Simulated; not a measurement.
# GeCl2 (model cell, started as CdI2 type): following an unstable mode

Which phase does GeCl2 (model cell, started as CdI2 type) fall into along its unstable mode, and how much energy does it gain?

Program: an electronic-structure code. Level of theory: DFT PBEsol, scalar-relativistic, plane waves, PAW. Results are calculated unless marked as measured.

The structure was built from a prototype and need not be the compound's stable phase.

### Step 1. Starting point

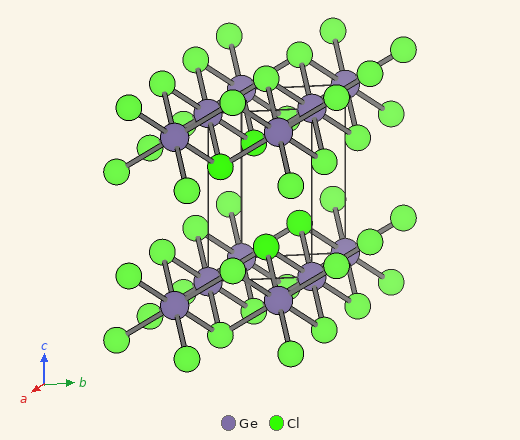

The starting structure, seen slightly off an axis (germanium purple, chlorine green). 2×1×1 cells are drawn. Some periodic images of atoms are drawn too.

### Step 2. Response at finite wavevector

The cell comes from relaxations at this level that are not shown. Stability and thermal properties need the whole zone. Linear response on a 3×3×2 q mesh gives force constants as far as a supercell of that size would, and the tensors from the zone-centre run are typed in so that the long-range dipole term is interpolated apart.

input.yaml

```yaml
crystal:
  lattice:
    - [3.8520090793, 0.0, 0.0]
    - [-1.9260045396, 3.3359377183, 0.0]
    - [0.0, 0.0, 6.293730571]
  atoms:
    - { symbol: Ge, position: [0.0, 0.0, 0.0] }
    - { symbol: Cl, position: [0.3333333333, 0.6666666667, 0.2331499214] }
    - { symbol: Cl, position: [0.6666666667, 0.3333333333, 0.7668500786] }
kpoints:
  mp_grid: { grid: [9, 9, 4] }
hamiltonian:
  xc: pbesol
scf:
  occupations: { method: fixed }
output:
  eigenvalues: true
phonons:
  method: dfpt
  qmesh: [3, 3, 2]
  temperatures: { t_max: 1000, t_step: 50 }
  qpath:
    path:
      - [[0.0, 0.0, 0.0], [0.5, 0.0, 0.0], [0.33333333, 0.33333333, 0.0], [0.0, 0.0, 0.0], [0.0, 0.0, 0.5], [0.5, 0.0, 0.5], [0.33333333, 0.33333333, 0.5], [0.0, 0.0, 0.5]]
      - [[0.5, 0.0, 0.5], [0.5, 0.0, 0.0]]
      - [[0.33333333, 0.33333333, 0.5], [0.33333333, 0.33333333, 0.0]]
    npoints: 10
  non_analytic_term:
    high_frequency_dielectric_tensor: [[5.1691, 0.0, 0.0], [0.0, 5.1691, 0.0], [0.0, 0.0, 3.075]]
    born_effective_charges:
      - { species: Ge, tensor: [[4.2456, 0.0, 0.0], [0.0, 4.2456, 0.0], [0.0, 0.0, 1.345]] }
      - { species: Cl, tensor: [[-2.1228, 0.0, 0.0], [0.0, -2.1228, 0.0], [0.0, 0.0, -0.6725]] }
      - { species: Cl, tensor: [[-2.1228, 0.0, 0.0], [0.0, -2.1228, 0.0], [0.0, 0.0, -0.6725]] }
    source: "zone-centre run at this cell"
```

Run with:

```console
$ dft run input.yaml --threads 4 --pin off --max-ram 7168MiB --backend cpu --events-out ev --progress --plain --runs-dir out
```

Numbers of over 12 decimals in the logs are rounded to 6 here.

What it wrote:

```text
Warning: phonons: the dynamical matrix that this run interpolates holds no multipole term above the dipole-dipole one, and a site of this crystal is no centre of inversion, so its interpolated transverse optical and acoustic branches and sound speeds can stay off near Gamma, and the density of states and the thermodynamics with them. What a run solves at a wave vector of phonons.qpoints, Gamma apart, where the deck admits one, is free of this, and under fd what a larger phonons.supercell samples
Engine: dft, aarch64-unknown-linux-gnu
Pseudopotentials: kind: paw
Pseudopotential: Ge, paw, valence charge 14, recommended cutoff 420 eV (normal), Ge.paw
Pseudopotential: Cl, paw, valence charge 7, recommended cutoff 420 eV (normal), Cl.paw
Functional definition: PBEsol
  exchange = pbesol_x
  correlation = pbesol_c
Crystal: 3 atoms, lattice volume = 80.875 Å³
Basis set: ecut = 420 eV, 1581 PW (Γ), exchange–correlation on 54×54×90 points (8 copies of the dense FFT grid, shifted against one another)
Bands: 18, of which v1, the nominal top of the filled ones, is band 14 counted from 1 (13 counted from 0)
Symmetry: 12 space group operations
k-points: 43 of 324
Non-local potential: Ge, projectors of the file, l = 0: 2, l = 1: 2, l = 2: 3, l = 3: 1
Non-local potential: Cl, projectors of the file, l = 0: 2, l = 1: 2, l = 2: 2
PAW form: soft (Blöchl's): semilocal exchange-correlation on the pseudo side does not see the compensation charge
PAW frozen core: Ge, regenerated for the run's functional, and the local potential with it (the file was generated under x = pbe(κ = 0.804, μ = 0.219515), c = pbe(β = 0.066725))
PAW frozen core: Cl, regenerated for the run's functional, and the local potential with it (the file was generated under x = pbe(κ = 0.804, μ = 0.219515), c = pbe(β = 0.066725))
PAW one-centre angular grid: Ge, 590 points (default); XC on 64 Gauss nodes
PAW one-centre angular grid: Cl, 110 points (default); XC on 64 Gauss nodes
Initial density: superposition of atomic densities (neutral atoms: chi_scale 0, normalization atom), corrected by the library's trained network
Initial wavefunctions: pseudopotential atomic-orbital guess
Functional: x = pbesol(κ = 0.804, μ = 0.123457), c = pbesol(β = 0.046)
SCF iter   1: F=—  HF=-6377.374193 eV  |F-HF|=—  |Δ(HF+E_count)|=         —  Δρ=3.33e-3  dr2=1.50e-2  ethr=1.77e-3  ⟨swp⟩=4.4  Hψ=3277  notcnv=0  defer=45
preconditioner: auto → Resta (q_TF=auto, 2.286 Å⁻¹)  ε∞=3.8  [insulator: Δε(μ)=2.298 eV  Ē_g=10.533 eV  n_scr=22 (ndim 8)  ℏωp=17.5 eV  f_vac=0.151  ε∞_Penn≈3.8]
SCF iter   2: F=—  HF=-6377.369095 eV  |F-HF|=—  |Δ(HF+E_count)|=   5.10e-3  Δρ=1.20e-3  dr2=1.48e-3  ethr=5.36e-5  ⟨swp⟩=2.4  Hψ=1471  notcnv=0  defer=83
SCF iter   3: F=—  HF=-6377.369094 eV  |F-HF|=—  |Δ(HF+E_count)|=   1.78e-6  Δρ=3.79e-4  dr2=9.28e-5  ethr=5.28e-6  ⟨swp⟩=3.0  Hψ=1466  notcnv=0  defer=83
SCF iter   4: F=—  HF=-6377.369172 eV  |F-HF|=—  |Δ(HF+E_count)|=   7.86e-5  Δρ=1.53e-4  dr2=1.96e-5  ethr=3.32e-7  ⟨swp⟩=2.0  Hψ=1373  notcnv=0  defer=64
SCF iter   5: F=—  HF=-6377.369195 eV  |F-HF|=—  |Δ(HF+E_count)|=   2.31e-5  Δρ=4.32e-5  dr2=2.82e-6  ethr=6.98e-8  ⟨swp⟩=2.0  Hψ=1375  notcnv=0  defer=17
SCF iter   6: F=—  HF=-6377.369199 eV  |F-HF|=—  |Δ(HF+E_count)|=   3.89e-6  Δρ=2.01e-5  dr2=5.41e-7  ethr=1.01e-8  ⟨swp⟩=2.8  Hψ=1371  notcnv=0  defer=13
SCF iter   7: F=—  HF=-6377.369199 eV  |F-HF|=—  |Δ(HF+E_count)|=   1.04e-7  Δρ=4.55e-6  dr2=2.90e-8  ethr=1.93e-9  ⟨swp⟩=2.3  Hψ=1132  notcnv=0  defer=15
SCF iter   8: F=—  HF=-6377.369199 eV  |F-HF|=—  |Δ(HF+E_count)|=   6.31e-8  Δρ=1.40e-6  dr2=2.79e-9  ethr=1.04e-10  ⟨swp⟩=2.2  Hψ=1249  notcnv=0  defer=18
SCF iter   9: F=—  HF=-6377.369199 eV  |F-HF|=—  |Δ(HF+E_count)|=   4.83e-9  Δρ=2.72e-7  dr2=9.15e-11  ethr=9.96e-12  ⟨swp⟩=2.6  Hψ=1273  notcnv=0  defer=19
SCF iter  10: F=-6377.369199 eV  HF=-6377.369199 eV  |F-HF|=6.37e-12  |Δ(HF+E_count)|=  1.46e-10  Δρ=3.46e-8  dr2=1.20e-12  ethr=1.00e-12  ⟨swp⟩=9.2  Hψ=4581  notcnv=0
SCF 1 converged in 10 iterations: F = -6377.369199 eV  dr2 = 1.20e-12
  greatest PAW one-centre occupation: 0.999 electrons in one spin orbital (limit 2), on the Ge atom at site 0 (counted from 0), in its partial waves of l = 2
NSCF: frozen V_eff on 43 k-points
NSCF: frozen V_eff on 95 k-points
DFPT response loops at q = (0, 0, 0) (fractional): preconditioner auto → none (the input reference at scf.mixing.eps_inf says where Resta's filter doesn't serve); β = 0.50; Broyden in place of MSR1
NSCF: frozen V_eff on 190 k-points
DFPT response loops at q = (0, 0, -0.5) (fractional): mixed as the last ones told, above
NSCF: frozen V_eff on 360 k-points
DFPT response loops at q = (0, 0.333333, 0) (fractional): mixed as the last ones told, above
NSCF: frozen V_eff on 360 k-points
DFPT response loops at q = (0, 0.333333, -0.5) (fractional): mixed as the last ones told, above
NSCF: frozen V_eff on 342 k-points
DFPT response loops at q = (0.333333, 0.333333, 0) (fractional): mixed as the last ones told, above
NSCF: frozen V_eff on 342 k-points
DFPT response loops at q = (0.333333, 0.333333, -0.5) (fractional): mixed as the last ones told, above
WARN: phonons: 15 modes above zero would be rigid motions if what is in doubt were free, and are counted in the zero-point energy, free energy, entropy and heat capacity. With what each adds to F at 1000 K, by the weight of its row in the mesh: 3.02 cm⁻¹ (-0.000 eV; rigid weight 1.000, of which rotation 0.000), 3.02 cm⁻¹ (-0.000 eV; rigid weight 1.000, of which rotation 0.000), 5.60 cm⁻¹ (-0.000 eV; rigid weight 1.000, of which rotation 0.000), 5.66 cm⁻¹ (-0.000 eV; rigid weight 0.999, of which rotation 0.000), 5.66 cm⁻¹ (-0.000 eV; rigid weight 0.999, of which rotation 0.000), 7.64 cm⁻¹ (-0.000 eV; [rest of the remark cut]
SCF converged after 10 iterations
Free energy (F): -6377.369199 eV
Harris-Foulkes:  -6377.369199 eV  (|F-HF|=6.37e-12)
Internal energy: -6377.369199 eV  (E = F + TS)
E sigma→0 (E₀):  -6377.369199 eV
Fermi energy:    2.767100 eV
--- Per-component energies (eV) ---
  E_band       = -261.653391
  E_kinetic    = 428.578284
  E_local      = -3634.274923  (includes V_loc(G=0)·N_el)
  E_nonlocal   = 470.895194
  E_hartree    = 1535.241090
  E_xc         = -285.493777
  E_vxc        = -305.206602  (∫ρ·V_xc dr)
  E_paw        = -3254.090511  (= ΣΔE_a)
  E_vpaw       = -292.128041  (= ΣTr[D̂ρ^β])
  E_aug_tail   = 0.000513  (compensation charges beyond the density's cutoff)
  E_ewald      = -1639.299870
  E_core_change = 1.074800  (= ΣΔE_core)
  E_smearing   = -0.000000  (= −TS)
  E_closure    = -0.000000  (closes the sum)
  Σ components = -6377.369199   (vs F -6377.369199, Δ=0.00e0)
--- Band table (eV; the first three rows and the last of 43) ---
  k-point 0: bands = [... 10 lower, 0.7727, 0.7727, 1.1010, 1.7132, 5.2540, 6.7128, 6.7128, 10.2893]
  k-point 1: bands = [... 10 lower, 0.7036, 0.7992, 0.7992, 2.1187, 5.1882, 6.6791, 6.6791, 10.6028]
  k-point 2: bands = [... 10 lower, 0.6902, 0.8172, 0.8172, 2.3716, 5.1193, 6.6461, 6.6461, 11.1606]
  k-point 42: bands = [... 10 lower, -0.8340, 0.8658, 0.8658, 2.7671, 7.0480, 7.0480, 7.7252, 11.6616]
--- Phonons (Γ-DFPT): 4 representative perturbations + reference (Σ response iterations 14) ---
  ASR residual: 5.541e-5 → 0.000e0 eV/Å²; symmetrization residual: 4.152e-6 eV/Å²
  ASR residual per site (eV/Å²): 5.54e-5 4.04e-5 4.04e-5
  Γ frequencies (cm⁻¹): 0.00 0.00 0.00 51.58 51.58 159.07 159.07 197.11 238.61
--- Phonons (arbitrary-q DFPT): 6 irreducible q on the 3×3×2 mesh ---
  q = [0.0000, 0.0000, 0.0000] (star 1, of the zone-centre solve; hermiticity 1.11e-6, symmetrization 8.58e-11): -0.00 -0.00 -0.00 51.58 51.58 159.07 159.07 197.11 238.61
  q = [0.0000, 0.0000, -0.5000] (star 1, 4 solved perturbations in 276 linear systems a pass and spin channel, the states on 95 of 324 k-point pairs; hermiticity 9.69e-7, symmetrization 1.26e-9): 9.26 9.26 18.19 55.26 55.26 158.37 158.37 195.71 259.25
  q = [0.0000, 0.3333, 0.0000] (star 6, 6 solved perturbations on 180 of 324 k-point pairs; hermiticity 1.12e-6, symmetrization 1.01e-10): -37.64 15.09 62.18 75.99 98.59 150.55 182.22 192.74 234.91
  q = [0.0000, 0.3333, -0.5000] (star 6, 6 solved perturbations on 180 of 324 k-point pairs; hermiticity 1.42e-6, symmetrization 1.07e-10): -40.87 10.64 62.03 77.19 97.58 151.04 184.50 192.66 225.71
  q = [0.3333, 0.3333, 0.0000] (star 2, 4 solved perturbations in 476 linear systems a pass and spin channel, the states on 171 of 324 k-point pairs; hermiticity 2.32e-6, symmetrization 1.04e-6): -79.92 63.30 100.48 100.48 121.33 121.33 181.24 181.24 195.15
  q = [0.3333, 0.3333, -0.5000] (star 2, 4 solved perturbations in 476 linear systems a pass and spin channel, the states on 171 of 324 k-point pairs; hermiticity 1.44e-6, symmetrization 6.56e-7): -77.55 64.55 102.60 102.60 122.56 122.56 181.44 181.44 194.66
  sum rule: each row above includes the acoustic sum rule's correction from the zone centre's row sums; it moved no ω² by more than (0.56 cm⁻¹)²
  mesh force constants: q→R imaginary residual 0.00e0; ASR residual 5.541e-5 → 0.000e0 eV/Å²; symmetrization residual 3.109e-15 eV/Å²
  interpolated dispersion: 94 rows × 9 modes
  density of states and harmonic sums: on the 18×18×10 q-mesh, interpolated from the force constants of a 3×3×2 supercell (with the dipole–dipole term of supplied tensors)
  largest difference from the sums on the solved wave vectors: F 9.05e-3 eV, S 3.81e-5 and C_V 2.15e-5 eV/K
  zero-point energy: 0.064623 eV/cell   skipped modes (ω ≤ 0): 267, of them read as no rigid motion or as one in doubt: 264 (8.043e-1 modes/cell left out, lowest -88.88 cm⁻¹)   rigid motions above zero, counted: 15   left out of the sums: 8.95e-2 of the cell's modes: C_V's classical limit lies that fraction below 3 k_B per atom; for a crystal, a wire or a layer, F and S can be off by more, and a phonons.interpolated_qmesh denser along its periods is the remedy for the sampling
```

Wall time 2.3 min (4 threads of Arm Neoverse V1, shared host); peak memory 0.9 GiB; 8.8 min of CPU time.

Reading the cycles: dr2 is the Hartree energy of the density residual (eV), the measure of convergence; HF is the Harris–Foulkes estimate of the energy, which meets the free energy F at convergence.

Numbers from this step:

```
gap on the k-mesh                                       : 2.352 eV
volume per atom                                         : 26.96 Å³
sum-rule residual before enforcement                    : 5.54e-5 eV/Å²
lowest frequency on the path                            : -88.88 cm⁻¹
point group                                             : -3m
highest frequency on the path or at a solved wavevector : 259.2 cm⁻¹
highest optical mode at the zone centre (no LO-TO term) : 238.6 cm⁻¹
lowest optical zone-centre mode                         : 51.58 cm⁻¹
lowest mode on the q mesh (acoustic modes at Γ apart)   : -79.92 cm⁻¹
```

Frequencies (cm⁻¹) solved at each irreducible wavevector; negative means imaginary. Frequencies by wavevector, by row:

```csv
q in reciprocal lattice units,star,mode 1,mode 2,mode 3,mode 4,mode 5,mode 6,mode 7,mode 8,mode 9
0 0 0,1,0,0,0,51.6,51.6,159.1,159.1,197.1,238.6
0 0 -0.5,1,9.3,9.3,18.2,55.3,55.3,158.4,158.4,195.7,259.2
0 0.3333 0,6,-37.6,15.1,62.2,76,98.6,150.6,182.2,192.7,234.9
0 0.3333 -0.5,6,-40.9,10.6,62,77.2,97.6,151,184.5,192.7,225.7
0.3333 0.3333 0,2,-79.9,63.3,100.5,100.5,121.3,121.3,181.2,181.2,195.2
0.3333 0.3333 -0.5,2,-77.5,64.5,102.6,102.6,122.6,122.6,181.4,181.4,194.7
```

Interpolated from a 3×3×2 q mesh, with the LO-TO term (at Γ the limit along the path; where Γ stands inside the path, tables give the limit on arrival). Phonon branches along the path, in cm⁻¹:

```csv
point,branch 1,branch 2,branch 3,branch 4,branch 5,branch 6,branch 7,branch 8,branch 9
Γ,0,0,0,52,159,159,197,239,249
M,-84,-60,54,77,107,155,164,205,223
K,-80,63,100,100,121,121,181,181,195
Γ,0,0,0,52,159,159,197,239,249
A,9,9,18,55,55,158,158,196,259
L,-89,-59,56,79,106,155,165,208,219
H,-78,65,103,103,123,123,181,181,195
A,9,9,18,55,55,158,158,196,259
jump to L,-89,-59,56,79,106,155,165,208,219
M,-84,-60,54,77,107,155,164,205,223
jump to H,-78,65,103,103,123,123,181,181,195
K,-80,63,100,100,121,121,181,181,195
```

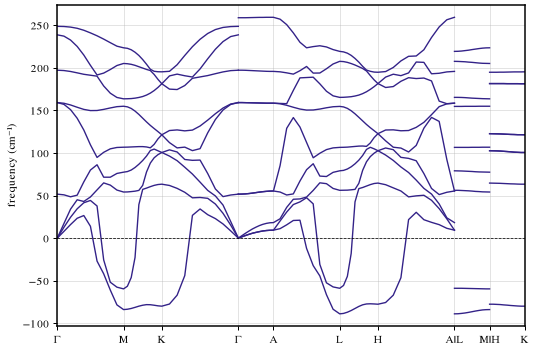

Phonon branches along the path.

Symmetry leaves 6 wavevectors to solve. The lowest mode among them, the acoustic zeros apart, lies at q = (0.333, 0.333, 0) and is imaginary, 79.9i cm⁻¹, so the energy falls along it. Between them the interpolated path dips to 89i cm⁻¹.

### Step 3. The mode frozen in, largest atomic shift 0 Å

The mode followed lies at q = (0.333, 0.333, 0) with frequency 79.9i cm⁻¹, the softest among the wavevectors solved. At small amplitude the distorted cell has space group no. 147 by a symmetry search on the positions. The undistorted cell that holds it gives the zero of energy on the same k mesh.

System of this step: GeCl2 (model cell, started as CdI2 type). Symmetry: P-3m1, No. 164, trigonal system. Conventional cell: a = 3.852 Å, b = 3.852 Å, c = 6.294 Å, α = 90.00°, β = 90.00°, γ = 120.00°. Nearest to Ge lie 6 Cl at 2.66 Å. Nearest to Cl lie 3 Ge at 2.66 Å. Farther neighbours and most contacts between anions are not listed.

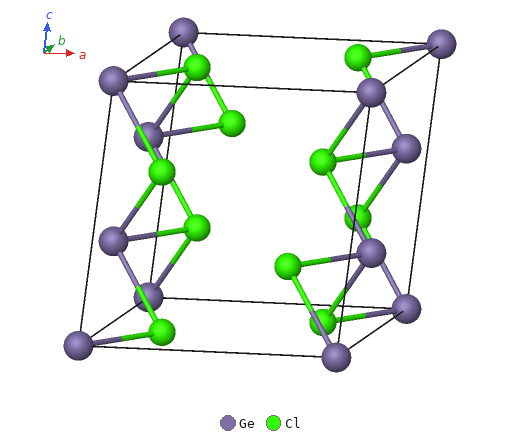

The cell of this step (germanium purple, chlorine green). Some periodic images of atoms are drawn too.

input.yaml

```yaml
crystal:
  lattice:
    - [0.0, 0.0, -6.293730571]
    - [0.0, -6.6718754365, 0.0]
    - [-5.7780136189, -3.3359377183, 0.0]
  atoms:
    - { symbol: Ge, position: [1.0, 0.6666666667, 0.6666666667] }
    - { symbol: Ge, position: [1.0, 0.3333333333, 0.3333333333] }
    - { symbol: Ge, position: [1.0, 1.0, 1.0] }
    - { symbol: Cl, position: [0.7668500786, 0.3333333333, 0.6666666667] }
    - { symbol: Cl, position: [0.7668500786, 1.0, 0.3333333333] }
    - { symbol: Cl, position: [0.7668500786, 0.6666666667, 1.0] }
    - { symbol: Cl, position: [0.2331499214, 0.6666666667, 0.3333333333] }
    - { symbol: Cl, position: [0.2331499214, 0.3333333333, 0.0] }
    - { symbol: Cl, position: [0.2331499214, 0.0, 0.6666666667] }
kpoints:
  mp_grid: { grid: [4, 6, 6] }
hamiltonian:
  xc: pbesol
scf:
  occupations: { method: gaussian, width: 0.02 }
output:
  forces: true
  stress: true
  eigenvalues: true
```

What it wrote:

```text
[...]
Crystal: 9 atoms, lattice volume = 242.624 Å³
Basis set: ecut = 420 eV, 4725 PW (Γ), exchange–correlation on 90×90×90 points (8 copies of the dense FFT grid, shifted against one another)
Bands: 51, of which v1, the nominal top of the filled ones, is band 42 counted from 1 (41 counted from 0)
Symmetry: 36 space group operations
[...]
k-points: 24 of 144
[...]
k-point 0: bands = [... 38 lower, 1.1010, 1.7131, 2.5425, 2.5425, 5.2539, 6.7127, 6.7127, 7.4967, ... 4 higher]
  k-point 1: bands = [... 38 lower, 1.0941, 2.1132, 2.4996, 2.5435, 5.5489, 6.5335, 6.8140, 7.1259, ... 4 higher]
  k-point 2: bands = [... 38 lower, 1.0778, 2.3060, 2.5184, 2.5760, 6.1246, 6.3852, 6.4642, 7.0136, ... 4 higher]
  k-point 23: bands = [... 38 lower, 0.8006, 2.2925, 2.2925, 2.2925, 6.2477, 6.2477, 6.2477, 7.4098, ... 4 higher]
[key lines of the parts left out:]
SCF converged after 7 iterations
Free energy (F): -19132.107606 eV
Fermi energy:    3.943162 eV
P = ⅓ Tr σ = 0.0017 GPa (0.017 kbar)
```

Wall time 4.5 s (4 threads); peak memory 0.72 GiB; 17 s of CPU time.

Numbers from this step:

| Quantity | Value |
| --- | --- |
| pressure | 0.001688 GPa |
| energy from the undistorted cell | 0 meV/atom |

At this level the gap is 2.35 eV on the k-mesh of the self-consistent run, which can miss the band edges.

### Step 4. The mode frozen in, largest atomic shift 0.22 Å

The atoms are moved along the unstable eigenvector, the largest shift by 0.22 Å, with the cell fixed.

input.yaml

```yaml
crystal:
  lattice:
    - [0.0, 0.0, -6.293730571]
    - [0.0, -6.6718754365, 0.0]
    - [-5.7780136189, -3.3359377183, 0.0]
  atoms:
    - { symbol: Ge, position: [1.0102947312, 0.6666669577, 0.6666663756] }
    - { symbol: Ge, position: [0.999999751, 0.3333333333, 0.3333333333] }
    - { symbol: Ge, position: [0.9897047709, 0.999999709, 1.000000291] }
    - { symbol: Cl, position: [0.7668500853, 0.2952589065, 0.6857034091] }
    - { symbol: Cl, position: [0.766850072, 1.0190360518, 0.2952589064] }
    - { symbol: Cl, position: [0.7668500786, 0.6857057323, 1.0190363032] }
    - { symbol: Cl, position: [0.233149928, 0.6476299242, 0.3714077602] }
    - { symbol: Cl, position: [0.2331499147, 0.3714077602, -0.0190381236] }
    - { symbol: Cl, position: [0.2331499214, -0.019038375, 0.6476296728] }
kpoints:
  mp_grid: { grid: [4, 6, 6] }
hamiltonian:
  xc: pbesol
scf:
  occupations: { method: gaussian, width: 0.02 }
output:
  forces: true
  stress: true
  eigenvalues: true
```

What it wrote:

```text
[...]
k-point 0: bands = [... 38 lower, 0.9714, 1.7687, 2.4926, 2.5553, 5.4316, 6.8044, 6.8044, 7.4896, ... 4 higher]
  k-point 1: bands = [... 38 lower, 0.9851, 2.1445, 2.4697, 2.5557, 5.7014, 6.6193, 6.8769, 7.2248, ... 4 higher]
  k-point 2: bands = [... 38 lower, 1.0213, 2.2745, 2.5534, 2.5850, 6.2190, 6.4399, 6.6273, 7.0162, ... 4 higher]
  k-point 29: bands = [... 38 lower, 0.8595, 2.2507, 2.3336, 2.3336, 6.2674, 6.4074, 6.4074, 7.4403, ... 4 higher]
[key lines of the parts left out:]
SCF converged after 7 iterations
Free energy (F): -19132.176838 eV
Fermi energy:    4.013268 eV
P = ⅓ Tr σ = 0.7724 GPa (7.724 kbar)
```

The job ended after 5.6 s (4 threads; peak memory 0.76 GiB).

This step gave:

| Item | Value |
| --- | --- |
| pressure | 0.7724 GPa |
| gap on the k-mesh | 2.574 eV |
| energy from the undistorted cell | -7.692 meV/atom |

The energy, extrapolated to zero smearing, is -7.69 meV/atom against the undistorted cell.

The run ends at a pressure of 0.77 GPa, with forces up to 0.16 eV/Å.

[end of part 1 of 2]

[Logs are printed without paths, hosts, clocks, repeated set-up lines and the standing remarks that a program may print on its own settings, such as how far it seeks lower states.]

[Hosts, paths, dates, database ids (printed as entryN), source tags and the programs' standing remarks are cut or masked in the printed files.]
